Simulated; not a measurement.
**WH₄ClOF: molecular dynamics (part 1 of 3)**

The run: molecular dynamics of WH₄ClOF. Method and program: RKS PBE0-D4/def2-SVP.

It belongs to a series of runs on one base structure; here: dynamics from the highest image of the converged band.

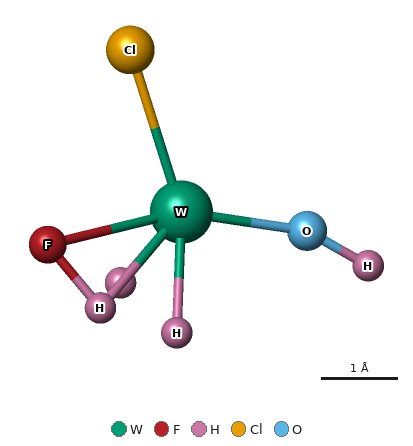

Fig. 1: The structure as given in the input (ball-and-stick view, seen at a tilt). Sticks mark near contacts.

### Input
```yaml
crystal:
  periodic: [false, false, false]
  atoms:
    - { symbol: W, position_ang: [0.070584, 0.561054, -0.230151] }
    - { symbol: F, position_ang: [0.531938, 0.010829, 1.801187] }
    - { symbol: H, position_ang: [0.79855, -0.757192, 1.066983] }
    - { symbol: Cl, position_ang: [-0.024955, 2.652056, 0.690161] }
    - { symbol: H, position_ang: [-1.184586, -0.512598, 0.040405] }
    - { symbol: H, position_ang: [0.920469, -0.998366, -0.005222] }
    - { symbol: O, position_ang: [0.113324, 0.448108, -2.026246] }
    - { symbol: H, position_ang: [0.24208, 0.058508, -2.894718] }
basis:
  gaussian: { orbitals: def2-SVP }
hamiltonian:
  xc: pbe0
  dispersion: d4
md:
  timestep: 0.5
  n_steps: 200
  ensemble: nve
  temperature: 300.0
  initial_velocities: maxwell_boltzmann
  seed: 10502
```

Hardware: 2 threads of Arm Neoverse V1, 24 GiB of memory available, shared host.

Launched with:
```bash
dft run input.yaml --threads 2 --pin off --max-ram 3072MiB --backend cpu --events-out ev --progress --plain --runs-dir out
```

### Log
```
Engine: dft, aarch64-unknown-linux-gnu
Functional definition: PBE0
  parameter a = 0.25
  parameter kappa = 0.804
  parameter beta = 0.06672455060314922
  exchange = (1 - a)*pbe_x(kappa = kappa, mu = beta*pi^2/3) + a*exact_x
  correlation = pbe_c(beta = beta)
1025 factors; integrals over basis functions are off by at most 2.7e-4 eV
mean field evaluation 1: about -19157.0227 eV, gradient 4.7e1 eV
mean field evaluation 2: about -19141.7298 eV, gradient 1.0e2 eV
mean field evaluation 4: about -19160.6307 eV, gradient 5.6e0 eV
mean field evaluation 8: about -19160.7551 eV, gradient 4.1e-1 eV
mean field evaluation 16: about -19160.7556 eV, gradient 1.1e-3 eV
mean field -19160.75555152 eV, -704.1447788918 hartree, gradient 5.6e-5 eV, S^2 0.000000; 0 other end points of the search recorded, 0 dependent functions left out
the calculation of the forces begins
reference -19160.75559773 eV, -704.1447805899 hartree; 26, 26 occupied and 72, 72 virtual orbitals, 1025 factors
md step     0: t =     0.00 fs  T =   300.0 K  F+E_penalty+E_count = -19160.90321470 eV  E_kin = 0.232668 eV  conserved = -19160.67054670 eV  (34 SCF iters)
these checks for a lower state are left out or cut short: starts, cluster_reference, orbital_swaps, neighbouring_geometries, increment
1025 factors; integrals over basis functions are off by at most 2.7e-4 eV
mean field -19160.74599816 eV, -704.1444278124 hartree, gradient 1.4e-5 eV, S^2 0.000000; 0 other end points of the search recorded, 0 dependent functions left out
the calculation of the forces begins
reference -19160.74604443 eV, -704.1444295125 hartree; 26, 26 occupied and 72, 72 virtual orbitals, 1025 factors
md step     1: t =     0.50 fs  T =   288.1 K  F+E_penalty+E_count = -19160.89379567 eV  E_kin = 0.223438 eV  conserved = -19160.67035795 eV  (41 SCF iters, 9 dispersion substeps)
[... from here on the SCF iterations and repeated set-up lines of each step are left out, up to the last step ...]
md step     2: t =     1.00 fs  T =   258.1 K  F+E_penalty+E_count = -19160.86973127 eV  E_kin = 0.200200 eV  conserved = -19160.66953088 eV  (42 SCF iters, 9 dispersion substeps)
md step     3: t =     1.50 fs  T =   226.3 K  F+E_penalty+E_count = -19160.84405627 eV  E_kin = 0.175509 eV  conserved = -19160.66854703 eV  (41 SCF iters, 9 dispersion substeps)
md step     4: t =     2.00 fs  T =   210.8 K  F+E_penalty+E_count = -19160.83167475 eV  E_kin = 0.163492 eV  conserved = -19160.66818262 eV  (40 SCF iters, 9 dispersion substeps)
md step     5: t =     2.50 fs  T =   218.3 K  F+E_penalty+E_count = -19160.83803280 eV  E_kin = 0.169286 eV  conserved = -19160.66874708 eV  (41 SCF iters, 9 dispersion substeps)
md step     6: t =     3.00 fs  T =   238.5 K  F+E_penalty+E_count = -19160.85470341 eV  E_kin = 0.184973 eV  conserved = -19160.66973081 eV  (40 SCF iters, 9 dispersion substeps)
md step     7: t =     3.50 fs  T =   253.1 K  F+E_penalty+E_count = -19160.86667228 eV  E_kin = 0.196295 eV  conserved = -19160.67037748 eV  (41 SCF iters, 9 dispersion substeps)
md step     8: t =     4.00 fs  T =   249.0 K  F+E_penalty+E_count = -19160.86350665 eV  E_kin = 0.193143 eV  conserved = -19160.67036384 eV  (42 SCF iters, 9 dispersion substeps)
md step     9: t =     4.50 fs  T =   225.4 K  F+E_penalty+E_count = -19160.84464267 eV  E_kin = 0.174784 eV  conserved = -19160.66985821 eV  (42 SCF iters, 9 dispersion substeps)
md step    10: t =     5.00 fs  T =   191.0 K  F+E_penalty+E_count = -19160.81733218 eV  E_kin = 0.148129 eV  conserved = -19160.66920302 eV  (42 SCF iters, 9 dispersion substeps)
md step    11: t =     5.50 fs  T =   158.4 K  F+E_penalty+E_count = -19160.79154657 eV  E_kin = 0.122873 eV  conserved = -19160.66867325 eV  (41 SCF iters, 9 dispersion substeps)
md step    12: t =     6.00 fs  T =   138.2 K  F+E_penalty+E_count = -19160.77556912 eV  E_kin = 0.107151 eV  conserved = -19160.66841823 eV  (41 SCF iters, 9 dispersion substeps)
md step    13: t =     6.50 fs  T =   135.3 K  F+E_penalty+E_count = -19160.77344278 eV  E_kin = 0.104952 eV  conserved = -19160.66849048 eV  (42 SCF iters, 9 dispersion substeps)
md step    14: t =     7.00 fs  T =   148.5 K  F+E_penalty+E_count = -19160.78401645 eV  E_kin = 0.115142 eV  conserved = -19160.66887454 eV  (42 SCF iters, 9 dispersion substeps)
md step    15: t =     7.50 fs  T =   169.9 K  F+E_penalty+E_count = -19160.80122552 eV  E_kin = 0.131747 eV  conserved = -19160.66947893 eV  (43 SCF iters, 9 dispersion substeps)
md step    16: t =     8.00 fs  T =   187.7 K  F+E_penalty+E_count = -19160.81570993 eV  E_kin = 0.145609 eV  conserved = -19160.67010054 eV  (36 SCF iters, 9 dispersion substeps)
md step    17: t =     8.50 fs  T =   190.5 K  F+E_penalty+E_count = -19160.81819000 eV  E_kin = 0.147769 eV  conserved = -19160.67042091 eV  (43 SCF iters, 9 dispersion substeps)
md step    18: t =     9.00 fs  T =   173.2 K  F+E_penalty+E_count = -19160.80442664 eV  E_kin = 0.134291 eV  conserved = -19160.67013529 eV  (42 SCF iters, 9 dispersion substeps)
md step    19: t =     9.50 fs  T =   142.2 K  F+E_penalty+E_count = -19160.77955509 eV  E_kin = 0.110297 eV  conserved = -19160.66925801 eV  (43 SCF iters, 9 dispersion substeps)
md step    20: t =    10.00 fs  T =   114.7 K  F+E_penalty+E_count = -19160.75732591 eV  E_kin = 0.088985 eV  conserved = -19160.66834060 eV  (43 SCF iters, 9 dispersion substeps)
md step    21: t =    10.50 fs  T =   107.6 K  F+E_penalty+E_count = -19160.75161599 eV  E_kin = 0.083484 eV  conserved = -19160.66813165 eV  (44 SCF iters, 9 dispersion substeps)
md step    22: t =    11.00 fs  T =   124.7 K  F+E_penalty+E_count = -19160.76555442 eV  E_kin = 0.096739 eV  conserved = -19160.66881518 eV  (44 SCF iters, 9 dispersion substeps)
md step    23: t =    11.50 fs  T =   153.6 K  F+E_penalty+E_count = -19160.78889420 eV  E_kin = 0.119094 eV  conserved = -19160.66980027 eV  (44 SCF iters, 9 dispersion substeps)
md step    24: t =    12.00 fs  T =   175.5 K  F+E_penalty+E_count = -19160.80648598 eV  E_kin = 0.136115 eV  conserved = -19160.67037135 eV  (43 SCF iters, 9 dispersion substeps)
md step    25: t =    12.50 fs  T =   178.8 K  F+E_penalty+E_count = -19160.80894282 eV  E_kin = 0.138654 eV  conserved = -19160.67028902 eV  (43 SCF iters, 9 dispersion substeps)
md step    26: t =    13.00 fs  T =   163.7 K  F+E_penalty+E_count = -19160.79672453 eV  E_kin = 0.126960 eV  conserved = -19160.66976409 eV  (43 SCF iters, 9 dispersion substeps)
md step    27: t =    13.50 fs  T =   139.6 K  F+E_penalty+E_count = -19160.77740071 eV  E_kin = 0.108266 eV  conserved = -19160.66913454 eV  (43 SCF iters, 9 dispersion substeps)
md step    28: t =    14.00 fs  T =   118.5 K  F+E_penalty+E_count = -19160.76056522 eV  E_kin = 0.091911 eV  conserved = -19160.66865393 eV  (43 SCF iters, 9 dispersion substeps)
md step    29: t =    14.50 fs  T =   110.0 K  F+E_penalty+E_count = -19160.75373896 eV  E_kin = 0.085287 eV  conserved = -19160.66845204 eV  (43 SCF iters, 9 dispersion substeps)
md step    30: t =    15.00 fs  T =   118.1 K  F+E_penalty+E_count = -19160.76012548 eV  E_kin = 0.091557 eV  conserved = -19160.66856871 eV  (42 SCF iters, 9 dispersion substeps)
md step    31: t =    15.50 fs  T =   140.4 K  F+E_penalty+E_count = -19160.77787543 eV  E_kin = 0.108896 eV  conserved = -19160.66897948 eV  (43 SCF iters, 9 dispersion substeps)
md step    32: t =    16.00 fs  T =   168.8 K  F+E_penalty+E_count = -19160.80052622 eV  E_kin = 0.130942 eV  conserved = -19160.66958427 eV  (42 SCF iters, 9 dispersion substeps)
md step    33: t =    16.50 fs  T =   191.6 K  F+E_penalty+E_count = -19160.81876050 eV  E_kin = 0.148588 eV  conserved = -19160.67017245 eV  (37 SCF iters, 9 dispersion substeps)
md step    34: t =    17.00 fs  T =   197.9 K  F+E_penalty+E_count = -19160.82388595 eV  E_kin = 0.153459 eV  conserved = -19160.67042670 eV  (43 SCF iters, 9 dispersion substeps)
md step    35: t =    17.50 fs  T =   184.0 K  F+E_penalty+E_count = -19160.81273925 eV  E_kin = 0.142673 eV  conserved = -19160.67006610 eV  (43 SCF iters, 9 dispersion substeps)
md step    36: t =    18.00 fs  T =   157.9 K  F+E_penalty+E_count = -19160.79161821 eV  E_kin = 0.122465 eV  conserved = -19160.66915273 eV  (43 SCF iters, 9 dispersion substeps)
md step    37: t =    18.50 fs  T =   137.4 K  F+E_penalty+E_count = -19160.77481376 eV  E_kin = 0.106543 eV  conserved = -19160.66827078 eV  (41 SCF iters, 9 dispersion substeps)
md step    38: t =    19.00 fs  T =   138.7 K  F+E_penalty+E_count = -19160.77567679 eV  E_kin = 0.107539 eV  conserved = -19160.66813779 eV  (42 SCF iters, 9 dispersion substeps)
md step    39: t =    19.50 fs  T =   164.2 K  F+E_penalty+E_count = -19160.79620367 eV  E_kin = 0.127336 eV  conserved = -19160.66886743 eV  (42 SCF iters, 9 dispersion substeps)
md step    40: t =    20.00 fs  T =   200.6 K  F+E_penalty+E_count = -19160.82540569 eV  E_kin = 0.155564 eV  conserved = -19160.66984186 eV  (42 SCF iters, 9 dispersion substeps)
md step    41: t =    20.50 fs  T =   229.3 K  F+E_penalty+E_count = -19160.84820120 eV  E_kin = 0.177822 eV  conserved = -19160.67037965 eV  (42 SCF iters, 9 dispersion substeps)
md step    42: t =    21.00 fs  T =   239.0 K  F+E_penalty+E_count = -19160.85563330 eV  E_kin = 0.185352 eV  conserved = -19160.67028167 eV  (42 SCF iters, 9 dispersion substeps)
md step    43: t =    21.50 fs  T =   230.3 K  F+E_penalty+E_count = -19160.84836891 eV  E_kin = 0.178601 eV  conserved = -19160.66976804 eV  (42 SCF iters, 9 dispersion substeps)
md step    44: t =    22.00 fs  T =   212.3 K  F+E_penalty+E_count = -19160.83379444 eV  E_kin = 0.164631 eV  conserved = -19160.66916323 eV  (42 SCF iters, 9 dispersion substeps)
md step    45: t =    22.50 fs  T =   196.5 K  F+E_penalty+E_count = -19160.82111170 eV  E_kin = 0.152408 eV  conserved = -19160.66870414 eV  (43 SCF iters, 9 dispersion substeps)
md step    46: t =    23.00 fs  T =   192.1 K  F+E_penalty+E_count = -19160.81748952 eV  E_kin = 0.148978 eV  conserved = -19160.66851148 eV  (41 SCF iters, 9 dispersion substeps)
md step    47: t =    23.50 fs  T =   202.9 K  F+E_penalty+E_count = -19160.82596823 eV  E_kin = 0.157344 eV  conserved = -19160.66862414 eV  (41 SCF iters, 9 dispersion substeps)
md step    48: t =    24.00 fs  T =   226.6 K  F+E_penalty+E_count = -19160.84474784 eV  E_kin = 0.175726 eV  conserved = -19160.66902189 eV  (41 SCF iters, 9 dispersion substeps)
md step    49: t =    24.50 fs  T =   255.2 K  F+E_penalty+E_count = -19160.86756496 eV  E_kin = 0.197953 eV  conserved = -19160.66961176 eV  (41 SCF iters, 9 dispersion substeps)
md step    50: t =    25.00 fs  T =   277.4 K  F+E_penalty+E_count = -19160.88534193 eV  E_kin = 0.215151 eV  conserved = -19160.67019100 eV  (39 SCF iters, 9 dispersion substeps)
md step    51: t =    25.50 fs  T =   282.5 K  F+E_penalty+E_count = -19160.88953475 eV  E_kin = 0.219084 eV  conserved = -19160.67045115 eV  (36 SCF iters, 9 dispersion substeps)
md step    52: t =    26.00 fs  T =   266.6 K  F+E_penalty+E_count = -19160.87689612 eV  E_kin = 0.206779 eV  conserved = -19160.67011719 eV  (41 SCF iters, 9 dispersion substeps)
md step    53: t =    26.50 fs  T =   237.4 K  F+E_penalty+E_count = -19160.85333214 eV  E_kin = 0.184090 eV  conserved = -19160.66924170 eV  (41 SCF iters, 9 dispersion substeps)
md step    54: t =    27.00 fs  T =   211.7 K  F+E_penalty+E_count = -19160.83258786 eV  E_kin = 0.164207 eV  conserved = -19160.66838110 eV  (40 SCF iters, 9 dispersion substeps)
md step    55: t =    27.50 fs  T =   205.7 K  F+E_penalty+E_count = -19160.82773195 eV  E_kin = 0.159504 eV  conserved = -19160.66822762 eV  (40 SCF iters, 9 dispersion substeps)
md step    56: t =    28.00 fs  T =   222.0 K  F+E_penalty+E_count = -19160.84109538 eV  E_kin = 0.172191 eV  conserved = -19160.66890457 eV  (40 SCF iters, 9 dispersion substeps)
md step    57: t =    28.50 fs  T =   248.4 K  F+E_penalty+E_count = -19160.86249911 eV  E_kin = 0.192670 eV  conserved = -19160.66982959 eV  (40 SCF iters, 9 dispersion substeps)
md step    58: t =    29.00 fs  T =   267.3 K  F+E_penalty+E_count = -19160.87763787 eV  E_kin = 0.207294 eV  conserved = -19160.67034356 eV  (40 SCF iters, 9 dispersion substeps)
md step    59: t =    29.50 fs  T =   267.8 K  F+E_penalty+E_count = -19160.87795195 eV  E_kin = 0.207707 eV  conserved = -19160.67024449 eV  (40 SCF iters, 9 dispersion substeps)
md step    60: t =    30.00 fs  T =   250.7 K  F+E_penalty+E_count = -19160.86414402 eV  E_kin = 0.194404 eV  conserved = -19160.66973984 eV  (41 SCF iters, 9 dispersion substeps)
md step    61: t =    30.50 fs  T =   224.8 K  F+E_penalty+E_count = -19160.84345692 eV  E_kin = 0.174312 eV  conserved = -19160.66914524 eV  (41 SCF iters, 9 dispersion substeps)
md step    62: t =    31.00 fs  T =   201.4 K  F+E_penalty+E_count = -19160.82491979 eV  E_kin = 0.156227 eV  conserved = -19160.66869273 eV  (42 SCF iters, 9 dispersion substeps)
md step    63: t =    31.50 fs  T =   189.7 K  F+E_penalty+E_count = -19160.81559439 eV  E_kin = 0.147097 eV  conserved = -19160.66849787 eV  (42 SCF iters, 9 dispersion substeps)
md step    64: t =    32.00 fs  T =   193.4 K  F+E_penalty+E_count = -19160.81856294 eV  E_kin = 0.149968 eV  conserved = -19160.66859452 eV  (41 SCF iters, 9 dispersion substeps)
md step    65: t =    32.50 fs  T =   210.6 K  F+E_penalty+E_count = -19160.83228950 eV  E_kin = 0.163328 eV  conserved = -19160.66896117 eV  (41 SCF iters, 9 dispersion substeps)
md step    66: t =    33.00 fs  T =   234.0 K  F+E_penalty+E_count = -19160.85100008 eV  E_kin = 0.181487 eV  conserved = -19160.66951318 eV  (40 SCF iters, 9 dispersion substeps)
md step    67: t =    33.50 fs  T =   252.9 K  F+E_penalty+E_count = -19160.86617720 eV  E_kin = 0.196107 eV  conserved = -19160.67007046 eV  (41 SCF iters, 9 dispersion substeps)
md step    68: t =    34.00 fs  T =   256.9 K  F+E_penalty+E_count = -19160.86955943 eV  E_kin = 0.199208 eV  conserved = -19160.67035104 eV  (40 SCF iters, 9 dispersion substeps)
md step    69: t =    34.50 fs  T =   241.7 K  F+E_penalty+E_count = -19160.85752779 eV  E_kin = 0.187445 eV  conserved = -19160.67008317 eV  (37 SCF iters, 9 dispersion substeps)
md step    70: t =    35.00 fs  T =   213.6 K  F+E_penalty+E_count = -19160.83496418 eV  E_kin = 0.165691 eV  conserved = -19160.66927355 eV  (41 SCF iters, 9 dispersion substeps)
md step    71: t =    35.50 fs  T =   188.6 K  F+E_penalty+E_count = -19160.81464772 eV  E_kin = 0.146239 eV  conserved = -19160.66840905 eV  (40 SCF iters, 9 dispersion substeps)
md step    72: t =    36.00 fs  T =   182.5 K  F+E_penalty+E_count = -19160.80971793 eV  E_kin = 0.141543 eV  conserved = -19160.66817514 eV  (42 SCF iters, 9 dispersion substeps)
md step    73: t =    36.50 fs  T =   199.7 K  F+E_penalty+E_count = -19160.82367767 eV  E_kin = 0.154899 eV  conserved = -19160.66877830 eV  (43 SCF iters, 9 dispersion substeps)
md step    74: t =    37.00 fs  T =   229.2 K  F+E_penalty+E_count = -19160.84744833 eV  E_kin = 0.177738 eV  conserved = -19160.66970988 eV  (43 SCF iters, 9 dispersion substeps)
md step    75: t =    37.50 fs  T =   253.2 K  F+E_penalty+E_count = -19160.86668248 eV  E_kin = 0.196386 eV  conserved = -19160.67029650 eV  (43 SCF iters, 9 dispersion substeps)
md step    76: t =    38.00 fs  T =   259.8 K  F+E_penalty+E_count = -19160.87178137 eV  E_kin = 0.201508 eV  conserved = -19160.67027353 eV  (43 SCF iters, 9 dispersion substeps)
md step    77: t =    38.50 fs  T =   248.2 K  F+E_penalty+E_count = -19160.86229091 eV  E_kin = 0.192482 eV  conserved = -19160.66980874 eV  (43 SCF iters, 9 dispersion substeps)
md step    78: t =    39.00 fs  T =   226.4 K  F+E_penalty+E_count = -19160.84480699 eV  E_kin = 0.175592 eV  conserved = -19160.66921478 eV  (43 SCF iters, 9 dispersion substeps)
md step    79: t =    39.50 fs  T =   205.8 K  F+E_penalty+E_count = -19160.82831323 eV  E_kin = 0.159575 eV  conserved = -19160.66873857 eV  (43 SCF iters, 9 dispersion substeps)
md step    80: t =    40.00 fs  T =   195.6 K  F+E_penalty+E_count = -19160.82022786 eV  E_kin = 0.151718 eV  conserved = -19160.66850992 eV  (43 SCF iters, 9 dispersion substeps)
md step    81: t =    40.50 fs  T =   200.6 K  F+E_penalty+E_count = -19160.82417368 eV  E_kin = 0.155604 eV  conserved = -19160.66857016 eV  (43 SCF iters, 9 dispersion substeps)
md step    82: t =    41.00 fs  T =   219.6 K  F+E_penalty+E_count = -19160.83920141 eV  E_kin = 0.170299 eV  conserved = -19160.66890258 eV  (43 SCF iters, 9 dispersion substeps)
md step    83: t =    41.50 fs  T =   245.8 K  F+E_penalty+E_count = -19160.86006420 eV  E_kin = 0.190631 eV  conserved = -19160.66943300 eV  (43 SCF iters, 9 dispersion substeps)
md step    84: t =    42.00 fs  T =   268.9 K  F+E_penalty+E_count = -19160.87852427 eV  E_kin = 0.208521 eV  conserved = -19160.67000332 eV  (43 SCF iters, 9 dispersion substeps)
md step    85: t =    42.50 fs  T =   278.1 K  F+E_penalty+E_count = -19160.88600890 eV  E_kin = 0.215652 eV  conserved = -19160.67035723 eV  (43 SCF iters, 9 dispersion substeps)
md step    86: t =    43.00 fs  T =   267.5 K  F+E_penalty+E_count = -19160.87765353 eV  E_kin = 0.207436 eV  conserved = -19160.67021724 eV  (43 SCF iters, 9 dispersion substeps)
md step    87: t =    43.50 fs  T =   240.9 K  F+E_penalty+E_count = -19160.85635030 eV  E_kin = 0.186840 eV  conserved = -19160.66951015 eV  (36 SCF iters, 9 dispersion substeps)
```

Time and hardware: the PBE0-D4/def2-SVP dynamics run behind this (8 atoms in its input) took 11 min on 2 threads of Arm Neoverse V1. The machine was shared, and the program was a development build.
